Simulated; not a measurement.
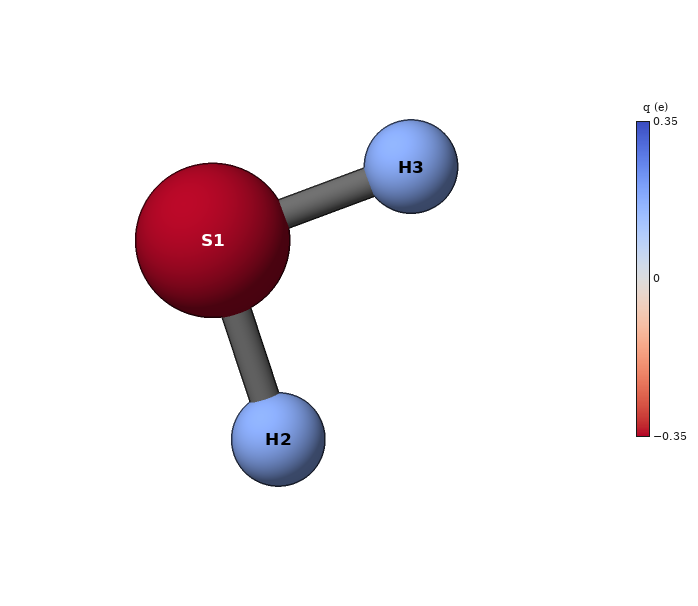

Atoms are coloured by their Mulliken charges. Computed geometry: PBE0-D4/def2-TZVP optimisation. Properties computed with RKS PBE0-D4/def2-TZVP.

Give the Mulliken charges atom by atom.

| atom | value (e) |
| --- | --- |
| S1 | −0.35 |
| H2 | 0.17 |
| H3 | 0.17 |

Mulliken values depend strongly on the basis set and can even reverse the polarity of a bond.

Run time: the PBE0-D4/def2-TZVP relaxation behind this (3 atoms in its input) took 0.6 s on 4 threads of Intel Xeon at 2.6 GHz. The host was shared, and the program was a development build.
